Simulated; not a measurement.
**Single-point calculation, with input and output: MgNH₂Cl**

- system: MgNH₂Cl, SMILES [NH2][Mg][Cl]
- method: RPA (PBE)/def2-SVPD, RKS

The geometry comes from this level: PBE0-D4/def2-TZVP.

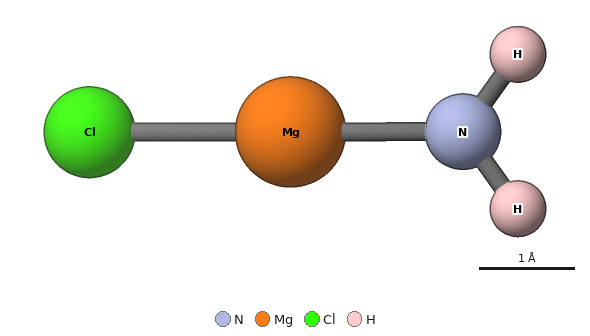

Figure 1. The structure (ball-and-stick view, seen at a tilt). Sticks mark near contacts.

**Input file**
```yaml
crystal:
  periodic: [false, false, false]
  atoms:
    - {symbol: "N", position_ang: [-0.617700, 0.544600, -0.444600]}
    - {symbol: Mg, position_ang: [0.624500, -0.561800, 0.418000]}
    - {symbol: Cl, position_ang: [2.072300, -1.850800, 1.423300]}
    - {symbol: H, position_ang: [-0.787700, 1.519100, -0.248100]}
    - {symbol: H, position_ang: [-1.241500, 0.275300, -1.190000]}
basis:
  gaussian: {orbitals: def2-SVPD}
correlation: {method: rpa, frozen_orbitals: {Cl: 5, H: 0, Mg: 1, "N": 1}}
hamiltonian: {xc: {name: PBE}}
accuracy: high
```

Run on 1 thread of Arm Neoverse V1, 24 GiB of memory available, shared host.

Run as:
```bash
dft run run.yaml --threads 1 --pin off --max-ram 2610MiB --events-out events.jsonl --progress --plain --runs-dir runs
```

**The program's output**
```
Functional definition: PBE
  name "PBE"
  parameter kappa = 0.804
  parameter beta = 0.06672455060314922
  exchange = pbe_x(kappa = kappa, mu = beta*pi^2/3)
  correlation = pbe_c(beta = beta)
1539 factors; integrals over basis functions are off by at most 3.7e-9 eV
mean field evaluation 1: about -19464.1519 eV, gradient 7.1e1 eV
mean field evaluation 2: about -19464.1505 eV, gradient 7.1e1 eV
mean field evaluation 4: about -19473.2177 eV, gradient 2.6e1 eV
mean field evaluation 8: about -19475.2641 eV, gradient 1.5e-1 eV
mean field evaluation 16: about -19475.2635 eV, gradient 7.2e-6 eV
mean field evaluation 32: about -19454.0339 eV, gradient 2.5e1 eV
mean field -19475.26349561 eV, -715.7027326560 hartree, gradient 5.8e-8 eV, S^2 0.000000; 0 other end points of the search recorded, 0 dependent functions left out
7 core orbitals not correlated: weight in the atoms' cores, before any rotation towards them, 1.000 or more for the frozen orbitals, at most 0.000 for the correlated occupied ones
reference -19444.15187435 eV, -714.5594016630 hartree; 12, 12 occupied and 65, 65 virtual orbitals, 1539 factors
Total energy: -19460.28411672 eV, -715.1522506350 hartree
```

**Summary**

| quantity | value |
| --- | --- |
| outcome | converged |
| total energy | −715.152251 hartree |
| SCF energy | −715.702733 hartree |
| correlation energy | −0.592849 hartree |
| basis functions | 84 |
| SCF solution under orbital rotations | stable |
| wall time | 8.4 s |
| peak memory | 0.23 GiB |
